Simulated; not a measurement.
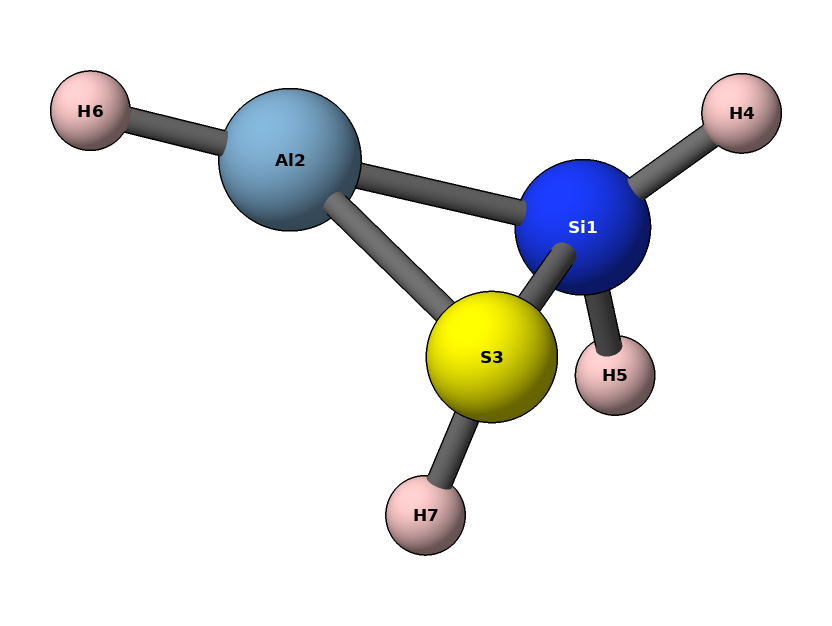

The questions are on Mulliken charges. Charge +1, singlet. The computed structure is the end point of a PBE-D4/def2-SVP optimisation. No frequency run is at hand to confirm it as a minimum. Method: RKS PBE-D4/def2-SVP.

**Which atom carries the highest charge (most positive or least negative)?**

Al2 (0.69 e).

**And the lowest?**

S3 (−0.14 e).

Give the Mulliken charges atom by atom.

```csv
atom,value (e)
Si1,0.09
Al2,0.69
S3,−0.14
H4,0.09
H5,0.08
H6,0.01
H7,0.18
```

Mulliken values depend strongly on the basis set and can even reverse the polarity of a bond.

Timing: the run behind this (7 atoms in its input) took 23 s on 2 threads of Arm Neoverse V2. The host was shared, so the time is rough. The program was a development build.
